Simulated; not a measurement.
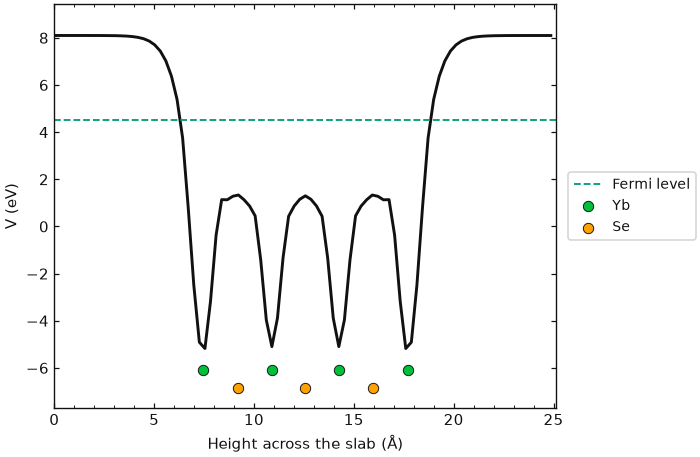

Plane-averaged electrostatic potential energy of an electron across the slab; circles at the bottom mark the heights of the atoms.

The input:

```
crystal:
  lattice:
    - [4.1408172389, 0.0, 0.0]
    - [-2.0704086195, 3.5860529213, 0.0]
    - [0.0, 0.0, 25.1428893535]
  atoms:
    - { symbol: Yb, position: [0.3333333333, 0.6666666667, 0.2956374735] }
    - { symbol: Se, position: [0.6666666667, 0.3333333333, 0.3657993139] }
    - { symbol: Yb, position: [0.0, 0.0, 0.4331209112] }
    - { symbol: Se, position: [0.3333333333, 0.6666666667, 0.500000037] }
    - { symbol: Yb, position: [0.6666666667, 0.3333333333, 0.5668790569] }
    - { symbol: Se, position: [0.0, 0.0, 0.6342008029] }
    - { symbol: Yb, position: [0.3333333333, 0.6666666667, 0.7043624046] }
basis:
  ecutwfc: 420
kpoints:
  mp_grid: { grid: [9, 9, 1] }
  band_path:
    path:
      - [0.5, 0, 0]
      - [0, 0, 0]
      - [0.3333333333333, 0.3333333333333, 0]
      - [0.5, 0, 0]
    npoints: 12
hamiltonian:
  xc: pbe
scf:
  occupations: { method: gaussian, width: 0.1 }
  n_extra_bands: 40
output:
  forces: true
  eigenvalues: true
  hubbard: { sites: [{ species: Yb, l: f }] }
  populations: true
  fatbands: true
efield:
  axis: 3
  dipole_correction: true
  ramp_width: 0.04
```

Launched with:
```bash
dft run input.yaml --threads 2 --pin off --max-ram 4096MiB --backend cpu --events-out ev --progress --plain --runs-dir out
```

Read off the work function of each face.

The work function is 3.57 eV, the same on both faces. The two vacuum levels agree, so the slab has no net dipole along its normal.

How thick are slab and vacuum?

The outermost atoms are 10.3 Å apart, which leaves 14.9 Å of vacuum in a cell 25.1 Å high.

Spin-orbit coupling is left out, which matters for Yb.

Timing: the PBE single point behind this (7 atoms in its input) took 3.1 min of wall time on 2 threads of Arm Neoverse V1, with a peak memory of 1.4 GiB. The host was shared, and the program was a development build.
